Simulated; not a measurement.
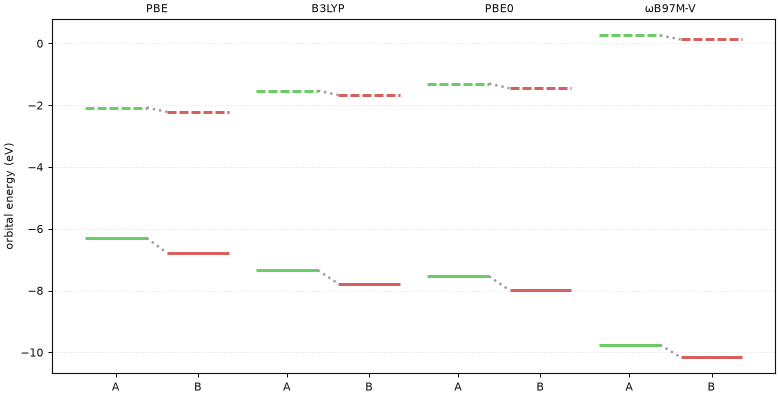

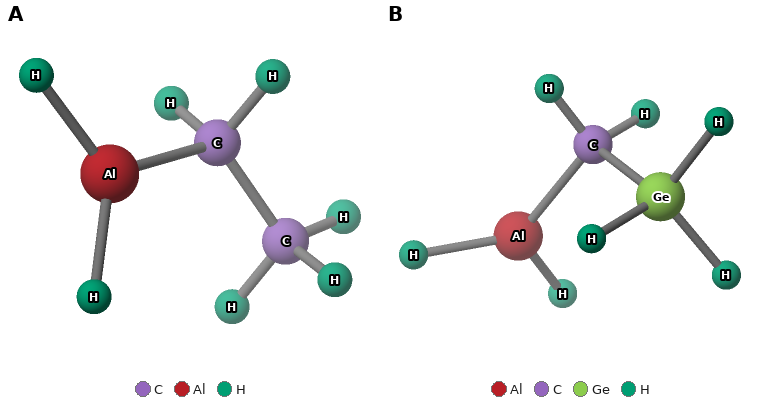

One change: A, C₂H₇Al (SMILES C[CH2][AlH2]), becomes B, CH₇AlGe (SMILES [AlH2][CH2][GeH3]). CH₃ on C is replaced by GeH₃. HOMO (solid) and LUMO (dashed) computed in def2-TZVPP at PBE0-D4/def2-TZVP geometries, both minima by their frequencies, gas phase. Empty levels above zero depend strongly on the basis.

> What does the change do to HOMO and LUMO?

PBE: the HOMO falls by 0.48 eV, the LUMO falls by 0.14 eV, and the separation goes from 4.22 to 4.57 eV. B3LYP: the HOMO falls by 0.44 eV, the LUMO falls by 0.14 eV, and the separation goes from 5.81 to 6.11 eV. PBE0: the HOMO falls by 0.46 eV, the LUMO falls by 0.15 eV, and the separation goes from 6.24 to 6.54 eV. ωB97M-V: the HOMO falls by 0.40 eV, the LUMO falls by 0.13 eV, and the separation goes from 10.02 to 10.28 eV.

> Do the functionals agree on the effect?

They agree on the direction for both levels; the HOMO shift lies between −0.48 and −0.40 eV and the LUMO shift between −0.15 and −0.13 eV, while the separations themselves differ by up to 5.8 eV between functionals.
